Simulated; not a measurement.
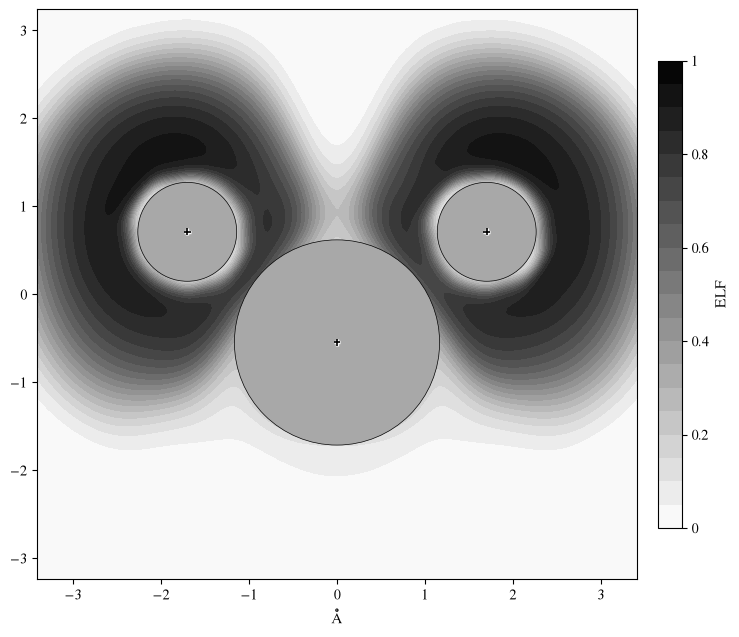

The ELF on a plane through atoms (crosses mark nuclei in the plane; grey discs cover the cores).

Method: isolated molecule in a Gaussian basis; Kohn-Sham density functional theory, functional PBE0.

Candidates:
A. F₂S₂W
B. CH₅ClMoN₂O
C. C₂H₆MoOS

Q: Which system is this?

A: Candidate A: F₂S₂W on the plane of atoms S3, W5 and S4, which holds S and W. W–S (2.12 Å): the ELF peaks at about 0.75 in the valence shell of S, 0.8 Å from its nucleus, and is about 0.50 at the midpoint.

Run times: 3 timed runs behind this (inputs of 5 to 11 atoms) took 8.4 to 16 s of wall time each, on 2 threads of Arm Neoverse V1 or Arm Neoverse V2. The hosts were shared with other jobs. The program was a development build.
